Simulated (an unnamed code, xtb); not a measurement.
**Ligand exchange: SiH3(OH) + C2H2S → SiH3(SH) + C2H2O**

Species: SiH3(OH) (silanol), singlet; C2H2S (ethynethiol) `C#CS`, singlet; SiH3(SH) (sulfanylsilane), singlet; C2H2O (ethynol) `C#CO`, singlet. The partners trade OH for SH: Si–OH and C–SH bonds give way to Si–SH and C–OH.

Shapes, held fixed at every level: PBE0-D4/def2-TZVP. Programs: unnamed code, xtb 6.7.1. The zero-point and thermal change to 298 K, harmonic and unscaled (PBE0-D4/def2-TZVP), is +0.6 kJ/mol.

```csv
level,kind,ΔH(298 K) (kJ/mol),less CCSD(T)/CBS estimate,core time (sum over the molecules)
GFN0-xTB,semi-empirical,-121.9,-210.3,–
HF/def2-TZVPP,Hartree–Fock,+85.4,-3.0,–
PBE-D4/def2-TZVPP,GGA,+68.7,-19.7,11 s
BHLYP-D4/def2-TZVPP,global hybrid,+84.0,-4.4,12 s
r2SCAN0-D4/def2-TZVPP,global hybrid,+77.9,-10.5,21 s
wB97X-V/def2-TZVPP,range-separated hybrid,+77.1,-11.3,31 s
MP2/def2-TZVPP,perturbation theory,+94.3,+5.9,–
CCSD(T)/def2-TZVPP,coupled cluster or CI,+86.8,-1.6,60 s
CCSD(T)/CBS estimate,coupled cluster or CI,+88.4,0.0,7.9 min
```

The highest level, CCSD(T)/CBS estimate, gives ΔH(298 K) = +88.4 kJ/mol; the levels span -121.9 to +94.3. They disagree on the sign: 8 of 9 are positive. GFN0-xTB strays far from the other rows. The column of differences is taken from that level and isn't an error. No measured value is set beside it here. The CBS estimate extrapolates MP2 from def2-TZVPP and def2-QZVPP and adds CCSD(T) − MP2 in the triple-zeta set, cores frozen. Core time is wall time times threads, on shared x86 and Arm servers, and rough.

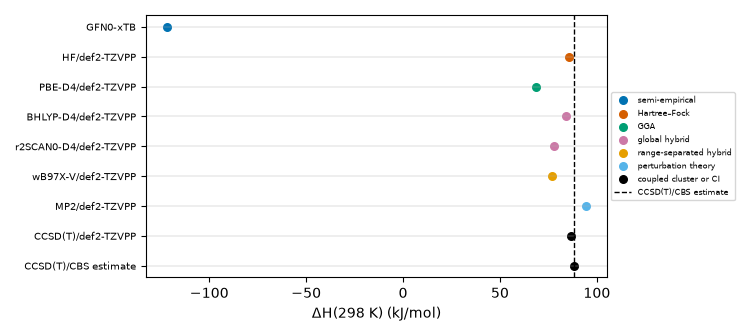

The values of the table, level by level.

Run times: PBE0-D4/def2-TZVP vibrational analysis in the unnamed code (4 runs, 5 to 6 atoms), 10 to 43 s each on 2 to 4 threads. Each time covers all that its run computed. Some hosts were shared with other jobs. The unnamed code was a development build.
